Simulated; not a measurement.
**Run report: C2H5AlBN, geometry relaxation**

C2H5AlBN, computed with HF/6-31G*, RHF.

The geometry comes from this level: PBE0-D4/def2-TZVP. Figures and captions count atoms from 1; the log counts them from 0 in places.

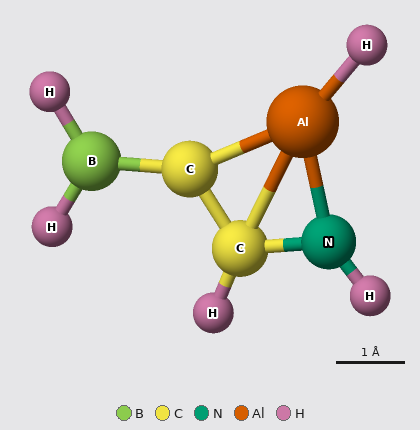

*The structure as given in the input (ball-and-stick view, seen at a tilt). Sticks mark near contacts.*

## Results in brief

| quantity | value |
| --- | --- |
| outcome | converged |
| total energy | −399.648564 hartree |
| basis functions | 89 |
| largest force | 0.002 eV/Å |
| SCF solution under orbital rotations | stable |
| HOMO | −8.17 eV |
| LUMO | 1.60 eV |
| dipole moment | 3.59 D |
| hardware | 1 thread of Arm Neoverse V2, 24 GiB of memory available, shared host |
| wall time | 16 s |
| peak memory | 0.16 GiB |

## The input
```yaml
basis:
  gaussian:
    orbitals: "6-31G*"
crystal:
  periodic: [false, false, false]
  atoms:
    - symbol: B
      position_ang: [-1.253000, 0.576700, -1.418700]
    - symbol: C
      position_ang: [-0.143800, 0.242800, -0.478800]
    - symbol: C
      position_ang: [-0.315000, -0.471300, 0.702300]
    - symbol: "N"
      position_ang: [0.820900, -0.673500, 1.422800]
    - symbol: Al
      position_ang: [1.688500, 0.264900, 0.080500]
    - symbol: H
      position_ang: [-2.375700, 0.217000, -1.161700]
    - symbol: H
      position_ang: [-1.076200, 1.195400, -2.432600]
    - symbol: H
      position_ang: [-1.273000, -0.859200, 1.061700]
    - symbol: H
      position_ang: [0.792000, -1.179400, 2.289700]
    - symbol: H
      position_ang: [3.218400, 0.635500, -0.062200]
output:
  orbitals: {seedname: orbitals}
hamiltonian:
  xc: hf
relax:
  f_tol: 0.002
```

Launched with:
```bash
dft run job.yaml --threads 1 --pin off --max-ram 3480MiB --events-out events.jsonl --progress --plain --runs-dir runs
```

## Log
```
The last accepted step is kept in runs//last_step.txt (removed where the run ends without a failure and the disk answers)
Functional definition: HF
  name "HF"
  exchange = exact_x
  correlation = 0
997 factors; integrals over basis functions are off by at most 4.1e-4 eV
mean field evaluation 1: about -10871.4088 eV, gradient 3.6e1 eV
mean field evaluation 2: about -10871.4851 eV, gradient 3.6e1 eV
mean field evaluation 4: about -10874.9225 eV, gradient 3.7e0 eV
mean field evaluation 8: about -10874.9770 eV, gradient 2.5e-1 eV
mean field -10874.97736485 eV, -399.6480468338 hartree, gradient 2.7e-5 eV, S^2 0.000000; 0 other end points of the search recorded, 0 dependent functions left out
the calculation of the forces begins
reference -10874.97736485 eV, -399.6480468338 hartree; 21, 21 occupied and 68, 68 virtual orbitals, 997 factors
relax step   1: F+E_penalty+E_count = -10874.97736485 eV  Δ(F+E_penalty+E_count) = +0.000e0 eV  max|allowed force component| = 5.852e-1 eV/Å  Δτ_max = 0.0000 Å  (37 SCF iters, accepted)
these checks for a lower state are left out or cut short: starts, cluster_reference, orbital_swaps, neighbouring_geometries, increment
997 factors; integrals over basis functions are off by at most 4.1e-4 eV
mean field evaluation 16: about -10874.9901 eV, gradient 3.9e-1 eV
mean field -10874.99049796 eV, -399.6485294666 hartree, gradient 1.4e-5 eV, S^2 0.000000; 0 other end points of the search recorded, 0 dependent functions left out
the calculation of the forces begins
reference -10874.99049796 eV, -399.6485294666 hartree; 21, 21 occupied and 68, 68 virtual orbitals, 997 factors
relax step   2: F+E_penalty+E_count = -10874.99049796 eV  Δ(F+E_penalty+E_count) = -1.313e-2 eV  max|allowed force component| = 1.753e-1 eV/Å  Δτ_max = 0.0119 Å  (37 SCF iters, accepted)
these checks for a lower state are left out or cut short: starts, cluster_reference, orbital_swaps, neighbouring_geometries, increment
997 factors; integrals over basis functions are off by at most 4.0e-4 eV
mean field -10874.99134930 eV, -399.6485607527 hartree, gradient 2.0e-5 eV, S^2 0.000000; 0 other end points of the search recorded, 0 dependent functions left out
the calculation of the forces begins
reference -10874.99134930 eV, -399.6485607527 hartree; 21, 21 occupied and 68, 68 virtual orbitals, 997 factors
relax step   3: F+E_penalty+E_count = -10874.99134930 eV  Δ(F+E_penalty+E_count) = -8.513e-4 eV  max|allowed force component| = 6.361e-2 eV/Å  Δτ_max = 0.0030 Å  (30 SCF iters, accepted)
these checks for a lower state are left out or cut short: starts, cluster_reference, orbital_swaps, neighbouring_geometries, increment
997 factors; integrals over basis functions are off by at most 4.0e-4 eV
mean field evaluation 32: about -10874.9914 eV, gradient 1.1e-5 eV
mean field -10874.99140882 eV, -399.6485629402 hartree, gradient 1.1e-5 eV, S^2 0.000000; 0 other end points of the search recorded, 0 dependent functions left out
the calculation of the forces begins
reference -10874.99140882 eV, -399.6485629402 hartree; 21, 21 occupied and 68, 68 virtual orbitals, 997 factors
relax step   4: F+E_penalty+E_count = -10874.99140882 eV  Δ(F+E_penalty+E_count) = -5.953e-5 eV  max|allowed force component| = 3.178e-2 eV/Å  Δτ_max = 0.0018 Å  (30 SCF iters, accepted)
these checks for a lower state are left out or cut short: starts, cluster_reference, orbital_swaps, neighbouring_geometries, increment
997 factors; integrals over basis functions are off by at most 4.0e-4 eV
mean field -10874.99142693 eV, -399.6485636056 hartree, gradient 1.1e-5 eV, S^2 0.000000; 0 other end points of the search recorded, 0 dependent functions left out
the calculation of the forces begins
reference -10874.99142693 eV, -399.6485636056 hartree; 21, 21 occupied and 68, 68 virtual orbitals, 997 factors
relax step   5: F+E_penalty+E_count = -10874.99142693 eV  Δ(F+E_penalty+E_count) = -1.811e-5 eV  max|allowed force component| = 1.890e-2 eV/Å  Δτ_max = 0.0021 Å  (29 SCF iters, accepted)
these checks for a lower state are left out or cut short: starts, cluster_reference, orbital_swaps, neighbouring_geometries, increment
997 factors; integrals over basis functions are off by at most 4.0e-4 eV
mean field -10874.99143983 eV, -399.6485640798 hartree, gradient 1.9e-5 eV, S^2 0.000000; 0 other end points of the search recorded, 0 dependent functions left out
the calculation of the forces begins
reference -10874.99143983 eV, -399.6485640798 hartree; 21, 21 occupied and 68, 68 virtual orbitals, 997 factors
relax step   6: F+E_penalty+E_count = -10874.99143983 eV  Δ(F+E_penalty+E_count) = -1.290e-5 eV  max|allowed force component| = 1.352e-2 eV/Å  Δτ_max = 0.0015 Å  (27 SCF iters, accepted)
these checks for a lower state are left out or cut short: starts, cluster_reference, orbital_swaps, neighbouring_geometries, increment
997 factors; integrals over basis functions are off by at most 4.0e-4 eV
mean field -10874.99144752 eV, -399.6485643624 hartree, gradient 1.0e-5 eV, S^2 0.000000; 0 other end points of the search recorded, 0 dependent functions left out
the calculation of the forces begins
reference -10874.99144752 eV, -399.6485643624 hartree; 21, 21 occupied and 68, 68 virtual orbitals, 997 factors
relax step   7: F+E_penalty+E_count = -10874.99144752 eV  Δ(F+E_penalty+E_count) = -7.692e-6 eV  max|allowed force component| = 1.801e-3 eV/Å  Δτ_max = 0.0017 Å  (27 SCF iters, accepted)
997 factors; integrals over basis functions are off by at most 4.0e-4 eV
mean field evaluation 64: about -10874.9914 eV, gradient 2.3e-5 eV
```

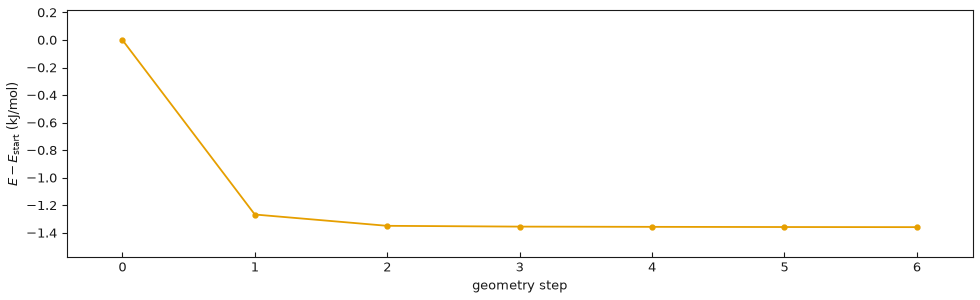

*Progress of the relaxation, step by step (the first geometry is step 0 here and step 1 in the log).*

After 6 geometry steps the energy has fallen by 1.36 kJ/mol. The largest force component goes from 0.59 to 0.0018 eV/Å. The largest moves after the best rigid fit, 0.014 Å, are those of C2 and Al5. By element the largest moves are C 0.014 Å, Al 0.014 Å, H 0.012 Å, N 0.006 Å, B 0.004 Å. Among the contacts that change: B1–C2 1.492 → 1.505 Å, C3–Al5 2.223 → 2.235 Å, C3–H8 1.094 → 1.082 Å, N4–H9 1.004 → 0.993 Å. (Atoms are counted from 1 in the order of the input.)

```
mean field -10874.99144752 eV, -399.6485643624 hartree, gradient 1.0e-5 eV, S^2 0.000000; 1 other end points of the search recorded, 0 dependent functions left out
the calculation of the forces begins
reference -10874.99144752 eV, -399.6485643624 hartree; 21, 21 occupied and 68, 68 virtual orbitals, 997 factors
Total energy: -10874.99144752 eV, -399.6485643624 hartree
Atom 0 at    -1.255388     0.574710    -1.416020 Å, force     0.000363    -0.000103     0.000453 eV/Å
Atom 1 at    -0.133875     0.239322    -0.469388 Å, force     0.001801    -0.000165     0.000830 eV/Å
Atom 2 at    -0.320684    -0.472510     0.702545 Å, force     0.001112     0.000459    -0.000779 eV/Å
Atom 3 at     0.814884    -0.675358     1.424213 Å, force    -0.001381    -0.000020    -0.000464 eV/Å
Atom 4 at     1.699072     0.262013     0.089008 Å, force    -0.000978     0.000239    -0.000462 eV/Å
Atom 5 at    -2.378447     0.222162    -1.171722 Å, force     0.000687    -0.000722     0.001469 eV/Å
Atom 6 at    -1.083346     1.191093    -2.427388 Å, force     0.000680    -0.000109     0.000313 eV/Å
Atom 7 at    -1.268169    -0.856442     1.058441 Å, force    -0.001176    -0.000244     0.000209 eV/Å
Atom 8 at     0.789236    -1.175555     2.282097 Å, force    -0.001102     0.000257    -0.000779 eV/Å
Atom 9 at     3.219817     0.639465    -0.068785 Å, force    -0.000006     0.000407    -0.000789 eV/Å
Dipole moment:     0.409264    -0.253172     0.571858 e Å
```

## Trajectory as extended XYZ (Å, eV, eV/Å), 7 frames, from step=1 to step=7
```
10
Properties=species:S:1:pos:R:3:forces:R:3 step=1 energy=-10874.97737
B    -1.2530    0.5767   -1.4187   -0.3838   0.0526  -0.2160
C    -0.1438    0.2428   -0.4788    0.5548  -0.2330   0.5852
C    -0.3150   -0.4713    0.7023   -0.5210  -0.0912  -0.0138
N     0.8209   -0.6735    1.4228   -0.1895  -0.2143   0.3100
Al    1.6885    0.2649    0.0805    0.2194   0.0721  -0.0532
H    -2.3757    0.2170   -1.1617    0.0598   0.0650  -0.0932
H    -1.0762    1.1954   -2.4326   -0.0575  -0.0591   0.0834
H    -1.2730   -0.8592    1.0617    0.3761   0.1339  -0.1087
H     0.7920   -1.1794    2.2897    0.0254   0.2804  -0.4774
H     3.2184    0.6355   -0.0622   -0.0837  -0.0063  -0.0165
10
Properties=species:S:1:pos:R:3:forces:R:3 step=2 energy=-10874.99050
B    -1.2538    0.5741   -1.4145   -0.1290   0.0253  -0.0865
C    -0.1354    0.2399   -0.4710    0.1149  -0.0575   0.1355
C    -0.3178   -0.4727    0.7036   -0.1753   0.0124  -0.0746
N     0.8167   -0.6741    1.4226   -0.0240  -0.0748   0.1204
Al    1.6967    0.2637    0.0852    0.0605   0.0179  -0.0106
H    -2.3787    0.2218   -1.1709    0.0301   0.0069  -0.0021
H    -1.0825    1.1908   -2.4266    0.0000  -0.0073   0.0129
H    -1.2687   -0.8569    1.0590    0.1016   0.0286  -0.0175
H     0.7869   -1.1756    2.2815    0.0342   0.0464  -0.0697
H     3.2197    0.6379   -0.0660   -0.0129   0.0020  -0.0079
10
Properties=species:S:1:pos:R:3:forces:R:3 step=3 energy=-10874.99135
B    -1.2549    0.5743   -1.4155   -0.0141   0.0035  -0.0064
C    -0.1337    0.2393   -0.4694    0.0047  -0.0055   0.0164
C    -0.3195   -0.4726    0.7037   -0.0349   0.0219  -0.0636
N     0.8151   -0.6753    1.4239    0.0113  -0.0091   0.0242
Al    1.6986    0.2629    0.0875    0.0118  -0.0029   0.0060
H    -2.3782    0.2219   -1.1712    0.0047  -0.0006   0.0015
H    -1.0833    1.1908   -2.4271    0.0020  -0.0020   0.0024
H    -1.2675   -0.8560    1.0582   -0.0038  -0.0054   0.0118
H     0.7869   -1.1759    2.2813    0.0173  -0.0017   0.0099
H     3.2197    0.6393   -0.0685    0.0011   0.0018  -0.0023
10
Properties=species:S:1:pos:R:3:forces:R:3 step=4 energy=-10874.99141
B    -1.2553    0.5752   -1.4154    0.0063  -0.0091  -0.0014
C    -0.1334    0.2394   -0.4693   -0.0067  -0.0073  -0.0059
C    -0.3200   -0.4736    0.7023   -0.0105   0.0318  -0.0107
N     0.8147   -0.6752    1.4245    0.0078  -0.0039  -0.0068
Al    1.6991    0.2621    0.0879   -0.0001  -0.0019   0.0136
H    -2.3781    0.2220   -1.1710   -0.0012   0.0013   0.0023
H    -1.0833    1.1909   -2.4270   -0.0006   0.0036   0.0008
H    -1.2679   -0.8566    1.0576   -0.0036  -0.0093   0.0030
H     0.7875   -1.1750    2.2825    0.0075  -0.0049   0.0064
H     3.2198    0.6396   -0.0692    0.0010  -0.0003  -0.0014
10
Properties=species:S:1:pos:R:3:forces:R:3 step=5 energy=-10874.99143
B    -1.2552    0.5742   -1.4162    0.0112   0.0056   0.0116
C    -0.1333    0.2394   -0.4694   -0.0114   0.0069  -0.0072
C    -0.3210   -0.4718    0.7027    0.0173  -0.0177   0.0057
N     0.8145   -0.6759    1.4245   -0.0027   0.0165  -0.0189
Al    1.6993    0.2625    0.0890   -0.0062  -0.0111   0.0106
H    -2.3779    0.2218   -1.1709   -0.0033  -0.0028  -0.0013
H    -1.0833    1.1910   -2.4272   -0.0009  -0.0014  -0.0043
H    -1.2687   -0.8559    1.0579   -0.0014   0.0032   0.0016
H     0.7887   -1.1764    2.2822   -0.0025   0.0004   0.0015
H     3.2199    0.6400   -0.0697   -0.0001   0.0004   0.0007
10
Properties=species:S:1:pos:R:3:forces:R:3 step=6 energy=-10874.99144
B    -1.2555    0.5746   -1.4158    0.0072   0.0007   0.0013
C    -0.1331    0.2398   -0.4700    0.0002  -0.0054   0.0094
C    -0.3205   -0.4722    0.7020   -0.0126   0.0045  -0.0118
N     0.8144   -0.6754    1.4240    0.0135  -0.0045   0.0122
Al    1.6998    0.2618    0.0896   -0.0070   0.0033  -0.0081
H    -2.3781    0.2215   -1.1702   -0.0006  -0.0005   0.0005
H    -1.0845    1.1908   -2.4274   -0.0005   0.0004  -0.0008
H    -1.2685   -0.8558    1.0573    0.0035   0.0009  -0.0006
H     0.7886   -1.1756    2.2819   -0.0029   0.0013  -0.0031
H     3.2206    0.6394   -0.0684   -0.0007  -0.0007   0.0011
10
Properties=species:S:1:pos:R:3:forces:R:3 step=7 energy=-10874.99145
B    -1.2554    0.5747   -1.4160    0.0004  -0.0001   0.0005
C    -0.1339    0.2393   -0.4694    0.0018  -0.0002   0.0008
C    -0.3207   -0.4725    0.7025    0.0011   0.0005  -0.0008
N     0.8149   -0.6754    1.4242   -0.0014   0.0000  -0.0005
Al    1.6991    0.2620    0.0890   -0.0010   0.0002  -0.0005
H    -2.3784    0.2222   -1.1717    0.0007  -0.0007   0.0015
H    -1.0833    1.1911   -2.4274    0.0007  -0.0001   0.0003
H    -1.2682   -0.8564    1.0584   -0.0012  -0.0002   0.0002
H     0.7892   -1.1756    2.2821   -0.0011   0.0003  -0.0008
H     3.2198    0.6395   -0.0688    0.0000   0.0004  -0.0008
```

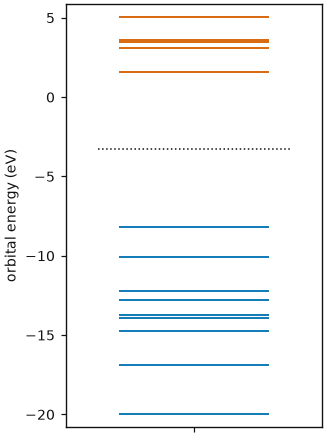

*Orbital energies near the frontier; the dotted line parts filled from empty levels, and levels within 0.02 eV of each other stand side by side.*

Highest filled −8.17 eV, lowest empty 1.60 eV, 9.77 eV apart.

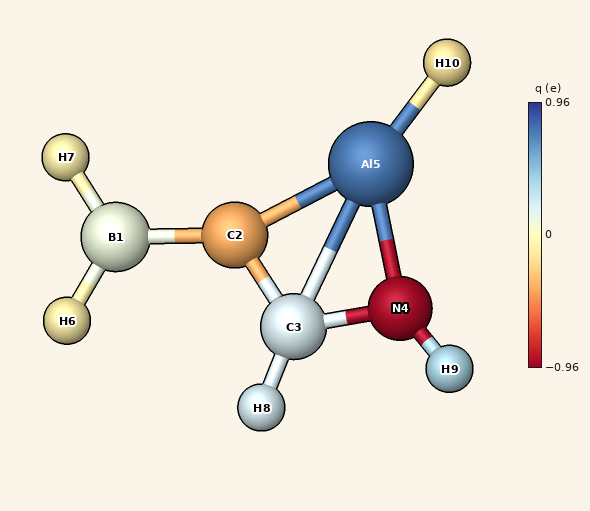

*Mulliken charges, as the colour of each atom (ball-and-stick view, seen at a tilt; atoms are numbered from 1 in the order of the input; Mulliken charges depend strongly on the basis).*

By element: B +0.10, C −0.38 to +0.19, N −0.91, Al +0.75 and H −0.15 to +0.36 e.
